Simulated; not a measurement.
# Single-point calculation of GeSiH$_{5}$

GeSiH$_{5}$, multiplicity 2, computed with B2PLYP/def2-TZVP, UKS.

The geometry was optimised with wB97X-V/def2-SVP.

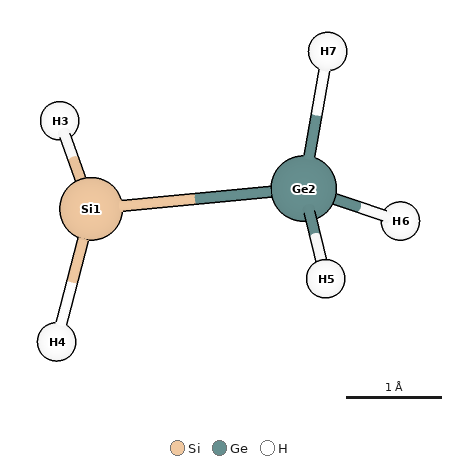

*The input geometry (ball-and-stick view, seen at a tilt; atoms are numbered from 1 in the order of the input). Sticks mark near contacts.*

Bond lengths as drawn: Ge–H 1.54 Å, Ge–Si 2.37 Å and H–Si 1.49 Å.

### Input
```yaml
crystal:
  periodic: [false, false, false]
  atoms:
    - {symbol: Si, position_ang: [-0.093899, -1.424862, -0.164961]}
    - {symbol: Ge, position_ang: [0.289760, 0.916800, -0.098482]}
    - {symbol: H, position_ang: [0.176653, -2.104663, 1.138381]}
    - {symbol: H, position_ang: [-1.462217, -1.784482, -0.647070]}
    - {symbol: H, position_ang: [0.038185, 1.518764, -1.489585]}
    - {symbol: H, position_ang: [-0.634805, 1.620495, 0.912474]}
    - {symbol: H, position_ang: [1.747323, 1.190049, 0.303542]}
basis:
  gaussian:
    orbitals: def2-TZVP
magnetization:
  spin_polarized: true
  initial_magnetization: 1
hamiltonian:
  xc: {name: B2PLYP}
correlation:
  frozen_orbitals: {Ge: 9, H: 0, Si: 5}
```

Hardware: 1 thread of Arm Neoverse V2, 24 GiB of memory available, shared host.

Command:
```bash
dft run in.yaml --threads 1 --pin off --max-ram 3480MiB --events-out events.jsonl --progress --plain --runs-dir runs
```

### Log
```
Functional definition: B2PLYP
  name "B2PLYP"
  parameter a = 0.53
  parameter c = 0.27
  exchange = (1 - a)*b88_x + a*exact_x
  correlation = (1 - c)*lyp_c + c*(mp2_os + mp2_ss)
790 factors; integrals over basis functions are off by at most 9.9e-4 eV
mean field evaluation 1: about -64458.5981 eV, gradient 9.1e0 eV
mean field evaluation 2: about -64458.6341 eV, gradient 9.0e0 eV
mean field evaluation 4: about -64459.0427 eV, gradient 1.4e0 eV
mean field evaluation 8: about -64459.0554 eV, gradient 3.2e-2 eV
mean field evaluation 16: about -64459.0555 eV, gradient 1.3e-4 eV
mean field -64459.05545602 eV, -2368.8265960917 hartree, gradient 4.5e-6 eV, S^2 0.754660; 0 other end points of the search recorded, 0 dependent functions left out
14 core orbitals not correlated: weight in the atoms' cores, before any rotation towards them, 1.000 or more for the frozen orbitals, at most 0.000 for the correlated occupied ones
reference -64459.05562077 eV, -2368.8266021462 hartree; 12, 11 occupied and 89, 90 virtual orbitals, 790 factors
second order -12.02540181 eV of doubles, -0.00000000 eV of singles
Total energy: -64462.30247926 eV, -2368.9459219949 hartree
```

### Results in brief

| quantity | value |
| --- | --- |
| outcome | converged |
| total energy | −2368.945922 hartree |
| SCF energy | −2368.826602 hartree |
| basis functions | 115 |
| ⟨S²⟩ | 0.755 |
| SCF solution under orbital rotations | stable |
| wall time | 6.3 s |
| peak memory | 0.25 GiB |
